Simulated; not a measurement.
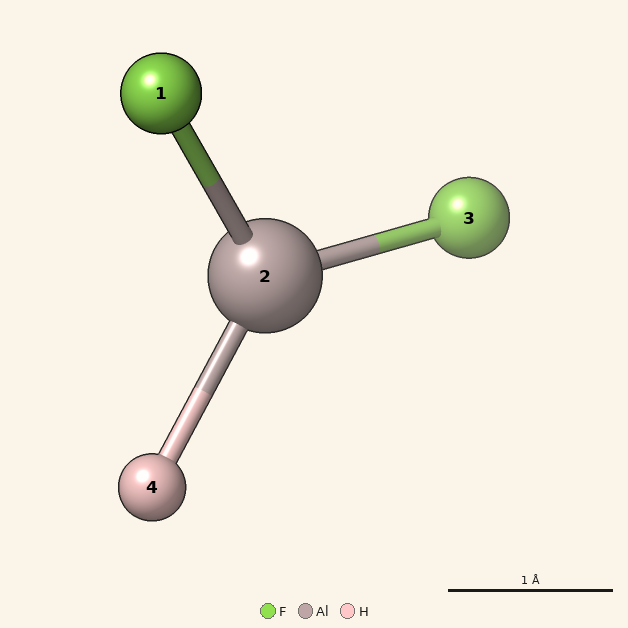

Source: calculation with the program.

Orthographic view. Distant atoms are faded towards the background colour. Geometry: atoms displaced at random (about 0.07 Å) from a stationary point of GFN2-xTB.

Give the geometry as a Z-matrix, atoms in numerical order, with these reference atoms: 2 to 1; 3 to 2, 1; 4 to 2, 3, 1.

```
F  
Al   1   1.642
F    2   1.477   1   117.6
H    2   1.473   3   130.6   1  -168.2
```

Time and hardware: the CCSD(T)/def2-TZVPP run behind this (4 atoms in its input) took 14 s (wall time) on 4 threads (processor not recorded). The program was a development build.
